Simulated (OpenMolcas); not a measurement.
# Single-point calculation of C3H9ClSi (part 1 of 2)

The run: single-point calculation of C3H9ClSi. Method and program: HF/ANO-R0, RHF, sfX2C (OpenMolcas 26.06).

The geometry comes from this level: PBE0-D4/def2-TZVP.

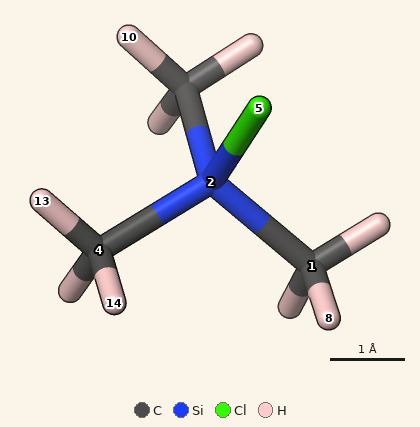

*The structure (stick view, seen at a tilt; atoms are numbered from 1 in the order of the input).*

Bond lengths as drawn: Cl–Si 2.08 Å, C–H 1.09 Å and C–Si 1.86 Å.

Key numbers:

| quantity | value |
| --- | --- |
| outcome | converged |
| total energy | −868.619178 hartree |
| basis functions | 42 |
| HOMO | −11.55 eV |
| LUMO | 4.24 eV |
| dipole moment | 1.45 debye |
| hardware | 1 thread of Intel Xeon (Granite Rapids), 64 GiB of memory available, shared host |
| wall time | 3.3 s |
| peak memory | 0.39 GiB |

Input:
```
* C3H9ClSi Hartree-Fock
&GATEWAY
Coord = struct.xyz
Basis = ANO-R0
Group = NoSym
&SEWARD
&SCF
PrOrbitals = 0
&LOCALISATION
Occupied
Freeze
Pipek-Mezey
&LOCALISATION
FileOrb = $Project.LocOrb
Virtual
Pipek-Mezey
```

File struct.xyz:
```
14

C     -1.679640     0.559980     0.221630
Si     0.108620     0.309060    -0.233500
C      1.207070     0.337140     1.270020
C      0.349340    -1.247580    -1.226910
Cl     0.670330     1.906760    -1.440460
H     -1.816280     1.498060     0.764110
H     -2.029610    -0.257080     0.859450
H     -2.308980     0.589150    -0.670580
H      1.092710     1.274230     1.819320
H      2.257290     0.235130     0.987910
H      0.953250    -0.486500     1.943870
H      0.068050    -2.124680    -0.636610
H      1.393020    -1.360400    -1.528500
H     -0.265160    -1.233270    -2.129770
```

Run as:
```bash
export MOLCAS_MEM=1860
pymolcas step1.inp > step1.log
```

The program's output:
```
--- Start Module: gateway ---

                                              &GATEWAY

                       available to each process: 1.9 GB of memory, 1 thread

++    Symmetry information:
      ---------------------

                    Character Table for C1

                             E
                    a        1  x, y, xy, Rz, z, xz, Ry, yz, Rx, I
--

++    Basis set information:
      ----------------------

      Basis set label: C.ANO-R...2S1P.

      Electronic valence basis set:
      ------------------
      Associated Effective Charge   6.000000 au
      Associated Actual Charge      6.000000 au
      Nuclear Model: Finite nucleus - Gaussian distribution
        Gaussian exponent, Xi/bohr**(-2):  6.80775E+08

      Shell  nPrim  nBasis  Cartesian Spherical Contaminant
         s      12       2        X
         p       7       1        X

      Basis set label: SI.ANO-R...3S2P.

      Electronic valence basis set:
      ------------------
      Associated Effective Charge  14.000000 au
      Associated Actual Charge     14.000000 au
      Nuclear Model: Finite nucleus - Gaussian distribution
        Gaussian exponent, Xi/bohr**(-2):  4.34677E+08

      Shell  nPrim  nBasis  Cartesian Spherical Contaminant
         s      16       3        X
         p      11       2        X

      Basis set label: C.ANO-R...2S1P.

      Electronic valence basis set:
      ------------------
      Associated Effective Charge   6.000000 au
      Associated Actual Charge      6.000000 au
      Nuclear Model: Finite nucleus - Gaussian distribution
        Gaussian exponent, Xi/bohr**(-2):  6.80775E+08

      Shell  nPrim  nBasis  Cartesian Spherical Contaminant
         s      12       2        X
         p       7       1        X

      Basis set label: CL.ANO-R...3S2P.

      Electronic valence basis set:
      ------------------
      Associated Effective Charge  17.000000 au
      Associated Actual Charge     17.000000 au
      Nuclear Model: Finite nucleus - Gaussian distribution
        Gaussian exponent, Xi/bohr**(-2):  3.84638E+08

      Shell  nPrim  nBasis  Cartesian Spherical Contaminant
         s      17       3        X
         p      11       2        X

      Basis set label: H.ANO-R...1S.

      Electronic valence basis set:
      ------------------
      Associated Effective Charge   1.000000 au
      Associated Actual Charge      1.000000 au
      Nuclear Model: Finite nucleus - Gaussian distribution
        Gaussian exponent, Xi/bohr**(-2):  2.12482E+09

      Shell  nPrim  nBasis  Cartesian Spherical Contaminant
         s       7       1        X
--

++    Molecular structure info:
      -------------------------

                    ************************************************
                    **** Cartesian Coordinates / bohr, angstrom ****
                    ************************************************

     Center  Label                x              y              z                     x              y              z
        1      C1              -3.174060       1.058209       0.418820             -1.679640       0.559980       0.221630
        2      SI2              0.205262       0.584039      -0.441251              0.108620       0.309060      -0.233500
        3      C3               2.281032       0.637102       2.399990              1.207070       0.337140       1.270020
        4      C4               0.660157      -2.357585      -2.318524              0.349340      -1.247580      -1.226910
        5      CL5              1.266740       3.603254      -2.722075              0.670330       1.906760      -1.440460
        6      H6              -3.432272       2.830923       1.443959             -1.816280       1.498060       0.764110
        7      H7              -3.835407      -0.485811       1.624125             -2.029610      -0.257080       0.859450
        8      H8              -4.363340       1.113332      -1.267213             -2.308980       0.589150      -0.670580
        9      H9               2.064923       2.407946       3.438017              1.092710       1.274230       1.819320
       10      H10              4.265660       0.444331       1.866879              2.257290       0.235130       0.987910
       11      H11              1.801381      -0.919352       3.673382              0.953250      -0.486500       1.943870
       12      H12              0.128596      -4.015063      -1.203019              0.068050      -2.124680      -0.636610
       13      H13              2.632426      -2.570783      -2.888446              1.393020      -1.360400      -1.528500
       14      H14             -0.501080      -2.330543      -4.024682             -0.265160      -1.233270      -2.129770

                    ***************************************
                    *    InterNuclear Distances / bohr    *
                    ***************************************

               1 C1            2 SI2           3 C3            4 C4            5 CL5           6 H6
    1 C1       0.000000
    2 SI2      3.519144        0.000000
    3 C3       5.818968        3.519131        0.000000
    4 C4       5.819099        3.519123        5.818914        0.000000
    5 CL5      6.005263        3.929956        6.005197        6.005197        0.000000
    6 H6       2.064001        4.672703        6.194246        7.604266        6.327167        0.000000
    7 H7       2.067399        4.662335        6.266875        6.265630        7.851230        3.345998
    8 H8       2.064009        4.672739        7.604133        6.195808        6.325673        3.341774
    9 H9       6.195504        4.672654        2.063998        7.604039        6.325550        5.862962
   10 H10      7.604153        4.672667        2.064005        6.194190        6.326991        8.070492
   11 H11      6.265615        4.662401        2.067399        6.266885        7.851221        6.813664
   12 H12      6.267055        4.662393        6.265564        2.067401        7.851221        8.158051
   13 H13      7.604135        4.672558        6.195286        2.064004        6.325466        9.204821
   14 H14      6.194608        4.672759        7.604175        2.064020        6.327078        8.070852

               7 H7            8 H8            9 H9           10 H10          11 H11          12 H12
    7 H7       0.000000
    8 H8       3.346013        0.000000
    9 H9       6.817472        8.070797        0.000000
   10 H10      8.157903        9.204875        3.341781        0.000000
   11 H11      6.013385        8.157516        3.346006        3.346005        0.000000
   12 H12      6.013459        6.817774        8.157427        6.813646        6.013395        0.000000
   13 H13      8.157406        8.071050        8.070560        5.862720        6.817291        3.346009
   14 H14      6.813941        5.863528        9.204863        8.070454        8.158001        3.346025

              13 H13          14 H14
   13 H13      0.000000
   14 H14      3.341797        0.000000

                    *******************************************
                    *    InterNuclear Distances / angstrom    *
                    *******************************************

               1 C1            2 SI2           3 C3            4 C4            5 CL5           6 H6
    1 C1       0.000000
    2 SI2      1.862251        0.000000
    3 C3       3.079265        1.862244        0.000000
    4 C4       3.079335        1.862240        3.079237        0.000000
    5 CL5      3.177848        2.079643        3.177813        3.177814        0.000000
    6 H6       1.092222        2.472688        3.277854        4.024004        3.348193        0.000000
    7 H7       1.094020        2.467201        3.316287        3.315628        4.154692        1.770626
    8 H8       1.092226        2.472707        4.023934        3.278680        3.347402        1.768391
    9 H9       3.278520        2.472662        1.092221        4.023884        3.347337        3.102546
   10 H10      4.023945        2.472669        1.092224        3.277824        3.348099        4.270720
   11 H11      3.315621        2.467236        1.094021        3.316292        4.154687        3.605636
   12 H12      3.316383        2.467232        3.315594        1.094021        4.154687        4.317055
   13 H13      4.023935        2.472611        3.278404        1.092224        3.347292        4.870981
   14 H14      3.278045        2.472718        4.023956        1.092232        3.348145        4.270911

               7 H7            8 H8            9 H9           10 H10          11 H11          12 H12
    7 H7       0.000000
    8 H8       1.770634        0.000000
    9 H9       3.607651        4.270882        0.000000
   10 H10      4.316976        4.871010        1.768394        0.000000
   11 H11      3.182146        4.316772        1.770630        1.770630        0.000000
   12 H12      3.182185        3.607811        4.316724        3.605626        3.182152        0.000000
   13 H13      4.316714        4.271016        4.270756        3.102418        3.607555        1.770632
   14 H14      3.605782        3.102846        4.871004        4.270700        4.317028        1.770640

              13 H13          14 H14
   13 H13      0.000000
   14 H14      1.768403        0.000000

                    **************************************
                    *    Valence Bond Angles / degree    *
                    **************************************
                          Atom centers                 Phi
                      6 H6       1 C1       7 H7       108.17
                      6 H6       1 C1       8 H8       108.10
                      7 H7       1 C1       8 H8       108.17
                      9 H9       3 C3      10 H10      108.10
                      9 H9       3 C3      11 H11      108.17
                     10 H10      3 C3      11 H11      108.17
                     12 H12      4 C4      13 H13      108.17
                     12 H12      4 C4      14 H14      108.17
                     13 H13      4 C4      14 H14      108.10
--

            Nuclear Potential Energy            300.11417960 au

--- Stop Module: gateway /rc=_RC_ALL_IS_WELL_ ---

--- Start Module: seward ---

                                              &SEWARD

                       available to each process: 1.9 GB of memory, 1 thread

               SEWARD will generate:
                  Multipole Moment integrals up to order  2
                  Kinetic Energy integrals
                  Nuclear Attraction integrals (finite nuclei - Gaussian type)
                  One-Electron Hamiltonian integrals
                  Velocity integrals
                  Relativistic X2C integrals
                  Orbital angular momentum around (  0.4258   1.2113  -0.9151 )
                  Velocity quadrupole around (  0.4258   1.2113  -0.9151 )
                  Atomic mean-field integrals
                  Two-Electron Repulsion integrals

                   Integrals are discarded if absolute value <: 1.00E-14
                   Integral cutoff threshold is set to       <: 1.00E-16

            Nuclear Potential Energy            300.11417960 au

      Basis set specifications :
      Symmetry species         a
      Basis functions           42

--- Stop Module: seward /rc=_RC_ALL_IS_WELL_ ---
--- Module seward spent 2 seconds ---

--- Start Module: scf ---

                                                &SCF

                       available to each process: 1.9 GB of memory, 1 thread

++    Input section:
      --------------

      Header of the integral files:

      Cartesian coordinates in angstrom:
      -----------------------------------------------------
      No.  Label        X            Y            Z
      -----------------------------------------------------
       1   C1        -1.67964000   0.55998000   0.22163000
       2   SI2        0.10862000   0.30906000  -0.23350000
       3   C3         1.20707000   0.33714000   1.27002000
       4   C4         0.34934000  -1.24758000  -1.22691000
       5   CL5        0.67033000   1.90676000  -1.44046000
       6   H6        -1.81628000   1.49806000   0.76411000
       7   H7        -2.02961000  -0.25708000   0.85945000
       8   H8        -2.30898000   0.58915000  -0.67058000
       9   H9         1.09271000   1.27423000   1.81932000
      10   H10        2.25729000   0.23513000   0.98791000
      11   H11        0.95325000  -0.48650000   1.94387000
      12   H12        0.06805000  -2.12468000  -0.63661000
      13   H13        1.39302000  -1.36040000  -1.52850000
      14   H14       -0.26516000  -1.23327000  -2.12977000
      -----------------------------------------------------
      Nuclear repulsion energy =  300.11417960
--

++    Orbital specifications:
      -----------------------

      Symmetry species               1
                                     a
      Frozen orbitals                0
      Occupied orbitals             29
      Secondary orbitals            13
      Deleted orbitals               0
      Total number of orbitals      42
      Number of basis functions     42
--

      Molecular charge                           0.000

++    Optimization specifications:
      ----------------------------

      SCF Algorithm: Conventional
      Minimized density differences are used
      Number of density matrices in core                 5
      Maximum number of NDDO SCF iterations            400
      Maximum number of HF SCF iterations              400
      Threshold for SCF energy change             1.00E-09
      Threshold for density matrix                1.00E-04
      Threshold for Fock matrix                   1.50E-04
      Threshold for linear dependence             1.00E-09
      Threshold at which DIIS is turned on        1.50E-01
      Maximum depth in the DIIS procedure                5
      Maximum depth in the BFGS Hessian update          30
      Threshold at which QNR/C2DIIS is turned on  7.50E-02
      Threshold for Norm(delta) (QNR/C2DIIS)      1.00E-03
      All orbitals punched on: SCFORB
--

      Input vectors read from INPORB
      Orbital file label: *Guess orbitals

++ Convergence information
                                   SCF        iterations: Energy and convergence statistics

Iter     Tot. SCF        One-elec.       Two-elec.     Energy      Max Dij or  Max Fij      DNorm      TNorm      AccCon     Time
         Energy          Energy          Energy        Change      Delta Norm                                                in Sec.
   1  -868.066268657 -1794.752777166   626.572328909   0.00E+00    3.14E-01*   2.02E-01*    1.03E+01   1.44E+02   None         0.
   2  -868.576699849 -1791.940520904   623.249641454  -5.10E-01*   1.09E-01*   6.74E-02*    2.92E+00   1.44E+02   EDIIS        0.
   3  -868.614937415 -1792.910478830   624.181361815  -3.82E-02*   3.08E-02*   1.73E-02*    4.78E-01   1.44E+02   c2DIIS       0.
   4  -868.618587781 -1792.414260513   623.681493132  -3.65E-03*   2.00E-02*   7.83E-03*    2.06E-01   1.44E+02   QNRc2DIIS    0.
   5  -868.619059302 -1792.776458440   624.043219538  -4.72E-04*   6.35E-03*   3.02E-03*    2.11E-02   1.44E+02   QNRc2DIIS    0.
   6  -868.619175841 -1792.670224733   623.936869292  -1.17E-04*   1.18E-03*   2.88E-04*    2.20E-03   1.44E+02   QNRc2DIIS    0.
   7  -868.619177726 -1792.669237412   623.935880086  -1.89E-06*   5.79E-05    9.76E-06     4.85E-04   1.44E+02   QNRc2DIIS    0.
   8  -868.619177730 -1792.669105217   623.935747887  -3.58E-09*   3.75E-06    1.09E-06     1.17E-04   1.44E+02   QNRc2DIIS    0.
   9  -868.619177730 -1792.669091941   623.935734611  -2.41E-11    6.59E-07    1.90E-07     5.14E-05   1.44E+02   QNRc2DIIS    0.

       Convergence after   9 Iterations
--

 *****************************************************************************************************************************
 *                                             SCF/KS-DFT Program, Final results                                             *
 *                                                       Final Results                                                       *
 *****************************************************************************************************************************

::    Total SCF energy                               -868.6191777296
      One-electron energy                           -1792.6690919413
      Two-electron energy                             623.9357346114
      Nuclear repulsion energy                        300.1141796003
      Kinetic energy (interpolated)                   882.4074286657
      Virial theorem                                    0.9843742805
      Total spin, S(S+1)                                0.0000000000
      Total spin, S                                     0.0000000000
      Max non-diagonal density matrix element           0.0000005217
      Max non-diagonal Fock matrix element              0.0000000275

      No orbitals printed

++    Molecular charges:
      ------------------

      Mulliken charges per centre
      ---------------------------

                C1      SI2     C3      C4      CL5     H6      H7      H8      H9      H10     H11     H12
      Total    7.0584 12.9442  7.0584  7.0584 17.2384  0.7326  0.7488  0.7326  0.7326  0.7326  0.7488  0.7488

      N-E     -1.0584  1.0558 -1.0584 -1.0584 -0.2384  0.2674  0.2512  0.2674  0.2674  0.2674  0.2512  0.2512

                H13     H14
      Total    0.7326  0.7326

      N-E      0.2674  0.2674

      Total electronic charge=   58.000000

      Total            charge=   -0.000000
--

++    Static properties:
      ------------------

      LoProp Charges per center
```
